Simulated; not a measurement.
# Into the molecule: oligoyne with three units, acetylide ends, between Ag electrodes

The density of states of oligoyne with three units, acetylide ends, between Ag electrodes, layer by layer along the current (PBE). Dotted lines bound the molecule, the dashed one is the Fermi level; the scale's end colour stands for higher values too.

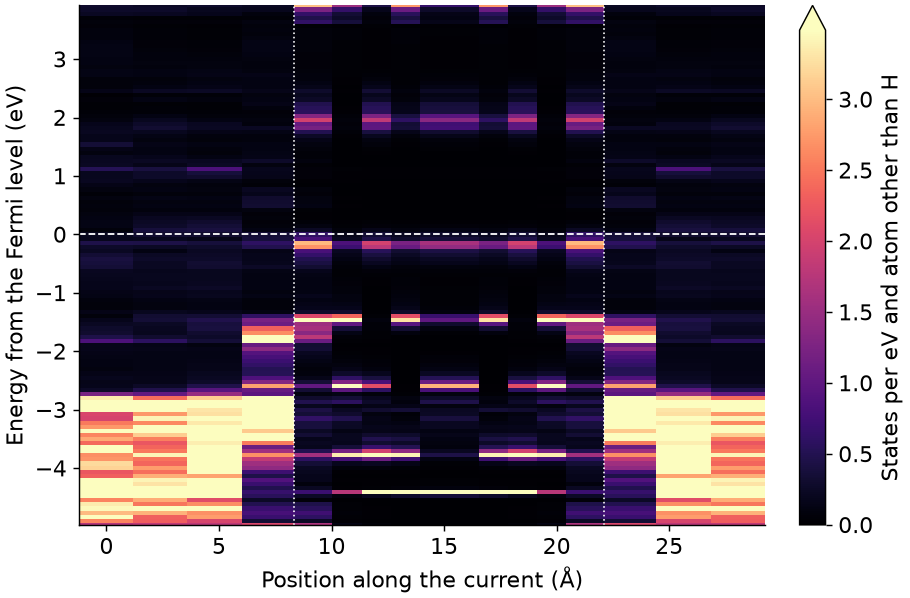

Within 0.15 eV of the Fermi level the electrodes' full layers have 0.21 to 0.32 states per eV and atom. In the molecule's layers it is 0.26 to 0.94, counted for each atom other than hydrogen. How many electrons get through, the map alone doesn't tell. Semilocal functionals put a molecule's levels too close to the Fermi level, which as a rule makes such junctions conduct too well.

Values given without a source come from calculations.

The run (SCF, transmission and DOS, PBE, Ag47C10, 57 atoms, k-mesh 4×4×1, cutoff 420 eV) took 46 min on 4 threads of Arm Neoverse V2, shared host.
